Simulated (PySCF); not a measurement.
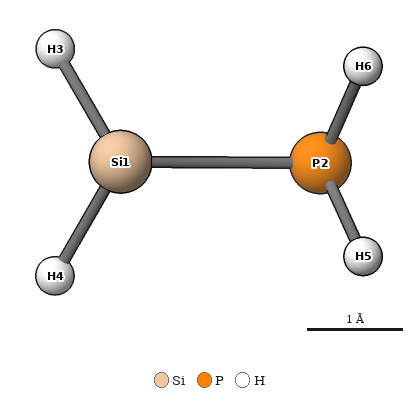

*The structure as given in the input (ball-and-stick view, seen at a tilt; atoms are numbered from 1 in the order of the input).*

Bond lengths as drawn: H–P 1.38 Å, H–Si 1.47 Å and P–Si 2.22 Å.

**Geometry relaxation, with input and output: SiPH$_{4}$ (part 1 of 2)**

The run: geometry relaxation of SiPH$_{4}$, multiplicity 2, SMILES [SiH2]P. Method and program: HF/3-21G, UHF (PySCF 2.14.0).

The geometry comes from this level: GFN2-xTB. Figures and captions count atoms from 1; the log counts them from 0 in places.

## Log
```
#|     Arguments passed to driver run_optimizer():      |#
convergence_set           GAU_TIGHT
customengine              <pyscf.geomopt.geometric_solver.PySCFEngine object>
maxiter                   60
----------------------------------------------------------
Custom engine selected.
Bonds will be generated from interatomic distances less than 1.20 times sum of covalent radii
18 internal coordinates being used (instead of 18 Cartesians)
Internal coordinate system (atoms numbered from 1):
Distance 1-2
Distance 1-3
Distance 1-4
Distance 2-5
Distance 2-6
Angle 2-1-3
Angle 2-1-4
Angle 3-1-4
Angle 1-2-5
Angle 1-2-6
Angle 5-2-6
Dihedral 3-1-2-5
Dihedral 3-1-2-6
Dihedral 4-1-2-5
Dihedral 4-1-2-6
Translation-X 1-6
Translation-Y 1-6
Translation-Z 1-6
Rotation-A 1-6
Rotation-B 1-6
Rotation-C 1-6
<class 'geometric.internal.Distance'> : 5
<class 'geometric.internal.Angle'> : 6
<class 'geometric.internal.Dihedral'> : 4
<class 'geometric.internal.TranslationX'> : 1
<class 'geometric.internal.TranslationY'> : 1
<class 'geometric.internal.TranslationZ'> : 1
<class 'geometric.internal.RotationA'> : 1
<class 'geometric.internal.RotationB'> : 1
<class 'geometric.internal.RotationC'> : 1
> ===== Optimization Info: ====
> Job type: Energy minimization
> Maximum number of optimization cycles: 60
> Initial / maximum trust radius (Angstrom): 0.100 / 0.300
> Convergence Criteria:
> Will converge when all 5 criteria are reached:
>  |Delta-E| < 1.00e-06
>  RMS-Grad  < 1.00e-05
>  Max-Grad  < 1.50e-05
>  RMS-Disp  < 4.00e-05
>  Max-Disp  < 6.00e-05
> === End Optimization Info ===

Geometry optimization cycle 1
Cartesian coordinates (Angstrom)
 Atom        New coordinates             dX        dY        dZ
  Si   0.127020  -0.986120  -0.104660    0.000000  0.000000  0.000000
   P  -0.338670   1.170000   0.142220    0.000000  0.000000 -0.000000
   H  -0.300620  -1.724700   1.087920    0.000000  0.000000  0.000000
   H  -0.579260  -1.514310  -1.276300    0.000000  0.000000  0.000000
   H   0.434680   1.617150  -0.915300    0.000000  0.000000  0.000000
   H   0.656850   1.437980   1.066130    0.000000  0.000000  0.000000

WARN: Mole.unit (angstrom) is changed to Bohr

WARN: HOMO -0.113160080200048 >= LUMO -0.113160080200048

converged SCF energy = -628.656151641333  <S^2> = 0.75464078  2S+1 = 2.0046354
--------------- UHF_Scanner gradients ---------------
         x                y                z
0 Si    -0.0079936688     0.0244787491     0.0031335524
1 P     0.0156317839    -0.0188769909    -0.0034734982
2 H     0.0016584399     0.0045032351    -0.0071053900
3 H     0.0033270036     0.0032404406     0.0072124411
4 H    -0.0045959428    -0.0080661779     0.0153916346
5 H    -0.0080276158    -0.0052792560    -0.0151587399
----------------------------------------------
cycle 1: E = -628.656151641  dE = -628.656  norm(grad) = 0.0455849
Step    0 : Gradient = 1.861e-02/2.594e-02 (rms/max) Energy = -628.6561516413
Hessian Eigenvalues: 2.30000e-02 5.00000e-02 5.00000e-02 ... 1.84262e-01 2.31680e-01 2.31709e-01

Geometry optimization cycle 2
Cartesian coordinates (Angstrom)
 Atom        New coordinates             dX        dY        dZ
  Si   0.113814  -1.056651  -0.109364   -0.013206 -0.070531 -0.004704
   P  -0.298740   1.206835   0.141104    0.039930  0.036835 -0.001116
   H  -0.318010  -1.801763   1.107769   -0.017390 -0.077063  0.019849
   H  -0.601784  -1.587005  -1.305050   -0.022524 -0.072695 -0.028750
   H   0.434236   1.714443  -0.967947   -0.000444  0.097293 -0.052647
   H   0.670485   1.524142   1.133497    0.013635  0.086162  0.067367
converged SCF energy = -628.661282567614  <S^2> = 0.75509989  2S+1 = 2.0050934
--------------- UHF_Scanner gradients ---------------
         x                y                z
0 Si    -0.0038382591     0.0071140269     0.0010791501
1 P     0.0025456679    -0.0075979590    -0.0009868055
2 H     0.0004216268    -0.0018729264     0.0005157731
3 H     0.0002449815    -0.0017485299    -0.0009138682
4 H     0.0001174125     0.0022181056    -0.0016109689
5 H     0.0005085705     0.0018872828     0.0019167193
----------------------------------------------
cycle 2: E = -628.661282568  dE = -0.00513093  norm(grad) = 0.0124345
Step    1 : Displace = 8.733e-02/1.106e-01 (rms/max) Trust = 1.000e-01 (=) Grad = 5.076e-03/8.155e-03 (rms/max) E (change) = -628.6612825676 (-5.131e-03) Quality = 0.906
Hessian Eigenvalues: 2.29999e-02 5.00000e-02 5.00000e-02 ... 1.91640e-01 2.31694e-01 2.49827e-01

Geometry optimization cycle 3
Cartesian coordinates (Angstrom)
 Atom        New coordinates             dX        dY        dZ
  Si   0.134329  -1.062501  -0.112228    0.020515 -0.005849 -0.002865
   P  -0.310379   1.211204   0.142934   -0.011640  0.004369  0.001830
   H  -0.320392  -1.784790   1.107767   -0.002382  0.016974 -0.000002
   H  -0.603467  -1.570291  -1.301596   -0.001682  0.016714  0.003454
   H   0.432039   1.697991  -0.965913   -0.002197 -0.016452  0.002034
   H   0.667871   1.508387   1.129047   -0.002614 -0.015755 -0.004450
converged SCF energy = -628.661656280837  <S^2> = 0.75477636  2S+1 = 2.0047707
--------------- UHF_Scanner gradients ---------------
         x                y                z
0 Si    -0.0002607240     0.0024180269     0.0002388929
1 P     0.0009637702    -0.0025350231    -0.0003427170
2 H    -0.0001831984    -0.0002006251     0.0000453313
3 H    -0.0002008863    -0.0001955331    -0.0000301363
4 H    -0.0002500292     0.0003330780    -0.0007967157
5 H    -0.0000689323     0.0001800764     0.0008853449
----------------------------------------------
cycle 3: E = -628.661656281  dE = -0.000373713  norm(grad) = 0.00390245
Step    2 : Displace = 1.714e-02/2.143e-02 (rms/max) Trust = 1.414e-01 (+) Grad = 1.593e-03/2.734e-03 (rms/max) E (change) = -628.6616562808 (-3.737e-04) Quality = 1.194
Hessian Eigenvalues: 2.29991e-02 5.00000e-02 5.00000e-02 ... 2.01370e-01 2.31694e-01 2.42917e-01

Geometry optimization cycle 4
Cartesian coordinates (Angstrom)
 Atom        New coordinates             dX        dY        dZ
  Si   0.134111  -1.065692  -0.112390   -0.000217 -0.003191 -0.000162
   P  -0.316257   1.217286   0.144269   -0.005877  0.006082  0.001335
   H  -0.319597  -1.785538   1.108765    0.000795 -0.000749  0.000998
   H  -0.602505  -1.570743  -1.302977    0.000962 -0.000452 -0.001381
   H   0.434659   1.696575  -0.960284    0.002620 -0.001415  0.005629
   H   0.669588   1.508112   1.122628    0.001717 -0.000275 -0.006419
converged SCF energy = -628.661698612116  <S^2> = 0.75470122  2S+1 = 2.0046957
--------------- UHF_Scanner gradients ---------------
         x                y                z
0 Si     0.0001492889     0.0002976199     0.0000032820
1 P     0.0003177786    -0.0004866723    -0.0000854949
2 H    -0.0001001680     0.0000735819     0.0000106797
3 H    -0.0001051034     0.0000700840     0.0000317321
4 H    -0.0001030386     0.0000043958     0.0002380303
5 H    -0.0001587576     0.0000409908    -0.0001982293
----------------------------------------------
cycle 4: E = -628.661698612  dE = -4.23313e-05  norm(grad) = 0.000788682
Step    3 : Displace = 5.379e-03/8.555e-03 (rms/max) Trust = 2.000e-01 (+) Grad = 3.220e-04/5.875e-04 (rms/max) E (change) = -628.6616986121 (-4.233e-05) Quality = 1.101
Hessian Eigenvalues: 2.29911e-02 5.00000e-02 5.00000e-02 ... 2.01052e-01 2.31694e-01 2.55312e-01

Geometry optimization cycle 5
Cartesian coordinates (Angstrom)
 Atom        New coordinates             dX        dY        dZ
  Si   0.132250  -1.065337  -0.112059   -0.001862  0.000355  0.000331
   P  -0.317364   1.220277   0.144769   -0.001108  0.002991  0.000500
   H  -0.318817  -1.786764   1.109024    0.000780 -0.001226  0.000259
   H  -0.601488  -1.571775  -1.303715    0.001016 -0.001033 -0.000738
   H   0.435017   1.696021  -0.960906    0.000359 -0.000554 -0.000622
   H   0.670403   1.507578   1.122897    0.000814 -0.000534  0.000269
converged SCF energy = -628.661701723045  <S^2> = 0.75469686  2S+1 = 2.0046914
--------------- UHF_Scanner gradients ---------------
         x                y                z
0 Si     0.0000541589    -0.0000393126    -0.0000152148
1 P     0.0000813090    -0.0000202816    -0.0000165909
2 H    -0.0000153752     0.0000426658     0.0000114788
3 H    -0.0000227641     0.0000409874     0.0000054033
4 H    -0.0000393832    -0.0000159930     0.0000647488
5 H    -0.0000579454    -0.0000080660    -0.0000498251
----------------------------------------------
cycle 5: E = -628.661701723  dE = -3.11093e-06  norm(grad) = 0.00016831
Step    4 : Displace = 1.861e-03/3.228e-03 (rms/max) Trust = 2.828e-01 (+) Grad = 6.871e-05/8.543e-05 (rms/max) E (change) = -628.6617017230 (-3.111e-06) Quality = 1.183
Hessian Eigenvalues: 2.28996e-02 5.00000e-02 5.00000e-02 ... 2.00873e-01 2.31694e-01 2.43078e-01

Geometry optimization cycle 6
Cartesian coordinates (Angstrom)
 Atom        New coordinates             dX        dY        dZ
  Si   0.131548  -1.064998  -0.111865   -0.000701  0.000339  0.000194
   P  -0.317613   1.221005   0.144961   -0.000249  0.000728  0.000192
   H  -0.318729  -1.787366   1.108942    0.000088 -0.000601 -0.000081
   H  -0.601074  -1.572255  -1.303851    0.000415 -0.000480 -0.000136
   H   0.435064   1.695988  -0.961074    0.000047 -0.000033 -0.000168
   H   0.670803   1.507626   1.122896    0.000401  0.000047 -0.000001
converged SCF energy = -628.661701911447  <S^2> = 0.75469955  2S+1 = 2.004694
--------------- UHF_Scanner gradients ---------------
         x                y                z
0 Si    -0.0000075899    -0.0000271536    -0.0000065493
1 P     0.0000089379     0.0000101839    -0.0000052618
2 H     0.0000078902     0.0000085585     0.0000049911
3 H     0.0000011448     0.0000068646    -0.0000000683
4 H    -0.0000021444     0.0000015832     0.0000072487
5 H    -0.0000082386    -0.0000000366    -0.0000003604
----------------------------------------------
cycle 6: E = -628.661701911  dE = -1.88402e-07  norm(grad) = 3.72237e-05
Step    5 : Displace = 6.143e-04/8.022e-04 (rms/max) Trust = 3.000e-01 (+) Grad = 1.520e-05/2.895e-05 (rms/max) E (change) = -628.6617019114 (-1.884e-07) Quality = 1.072
Hessian Eigenvalues: 2.18768e-02 5.00000e-02 5.00000e-02 ... 2.02036e-01 2.31694e-01 2.41924e-01

Geometry optimization cycle 7
Cartesian coordinates (Angstrom)
 Atom        New coordinates             dX        dY        dZ
  Si   0.131532  -1.064914  -0.111789   -0.000016  0.000085  0.000076
   P  -0.317640   1.221050   0.145048   -0.000027  0.000045  0.000087
   H  -0.318861  -1.787460   1.108879   -0.000132 -0.000094 -0.000064
   H  -0.600928  -1.572258  -1.303847    0.000145 -0.000003  0.000004
   H   0.434944   1.695933  -0.961121   -0.000120 -0.000055 -0.000047
   H   0.670954   1.507648   1.122840    0.000151  0.000023 -0.000056
converged SCF energy = -628.66170192041  <S^2> = 0.75469978  2S+1 = 2.0046943
--------------- UHF_Scanner gradients ---------------
         x                y                z
0 Si    -0.0000049407    -0.0000060175    -0.0000045888
1 P    -0.0000012612     0.0000030352    -0.0000044552
2 H     0.0000053389     0.0000020357     0.0000028006
3 H    -0.0000004736     0.0000001369     0.0000010901
4 H     0.0000028931     0.0000016885     0.0000005543
5 H    -0.0000015564    -0.0000008789     0.0000045991
----------------------------------------------
cycle 7: E = -628.66170192  dE = -8.96318e-09  norm(grad) = 1.37887e-05
Step    6 : Displace = 1.421e-04/1.758e-04 (rms/max) Trust = 3.000e-01 (=) Grad = 5.629e-06/9.038e-06 (rms/max) E (change) = -628.6617019204 (-8.963e-09) Quality = 1.499
Hessian Eigenvalues: 8.99150e-03 5.00000e-02 5.00000e-02 ... 2.03544e-01 2.31693e-01 2.56610e-01

Geometry optimization cycle 8
Cartesian coordinates (Angstrom)
 Atom        New coordinates             dX        dY        dZ
  Si   0.131555  -1.064848  -0.111637    0.000023  0.000066  0.000152
   P  -0.317647   1.221066   0.145229   -0.000007  0.000016  0.000180
   H  -0.319176  -1.787604   1.108790   -0.000315 -0.000144 -0.000088
   H  -0.600640  -1.572188  -1.303872    0.000288  0.000070 -0.000025
   H   0.434648   1.695840  -0.961199   -0.000295 -0.000094 -0.000078
   H   0.671259   1.507734   1.122699    0.000305  0.000086 -0.000141
converged SCF energy = -628.661701929634  <S^2> = 0.75469998  2S+1 = 2.0046945
--------------- UHF_Scanner gradients ---------------
         x                y                z
0 Si     0.0000012094     0.0000147685    -0.0000027695
1 P    -0.0000081570    -0.0000040742    -0.0000035193
2 H     0.0000009842    -0.0000039210    -0.0000000978
3 H    -0.0000032762    -0.0000059498     0.0000030866
4 H     0.0000063014     0.0000008314    -0.0000023067
5 H     0.0000029383    -0.0000016548     0.0000056068
----------------------------------------------
cycle 8: E = -628.66170193  dE = -9.22364e-09  norm(grad) = 2.19842e-05
Step    7 : Displace = 2.886e-04/3.599e-04 (rms/max) Trust = 3.000e-01 (=) Grad = 8.975e-06/1.507e-05 (rms/max) E (change) = -628.6617019296 (-9.224e-09) Quality = 1.482
Hessian Eigenvalues: 3.46467e-03 5.00000e-02 5.00000e-02 ... 2.18342e-01 2.31692e-01 2.74707e-01

Geometry optimization cycle 9
Cartesian coordinates (Angstrom)
 Atom        New coordinates             dX        dY        dZ
  Si   0.131597  -1.064827  -0.111398    0.000042  0.000021  0.000239
   P  -0.317626   1.221056   0.145514    0.000021 -0.000010  0.000286
   H  -0.319679  -1.787797   1.108705   -0.000503 -0.000194 -0.000086
   H  -0.600178  -1.572027  -1.303961    0.000462  0.000162 -0.000089
   H   0.434148   1.695707  -0.961325   -0.000500 -0.000133 -0.000126
   H   0.671738   1.507888   1.122475    0.000479  0.000154 -0.000224
converged SCF energy = -628.661701940022  <S^2> = 0.75470011  2S+1 = 2.0046946
```

The PySCF run behind this (6 atoms in its input) needed 4.8 s (wall time) on one thread of Arm Neoverse V1. The host was shared, so the time is rough.
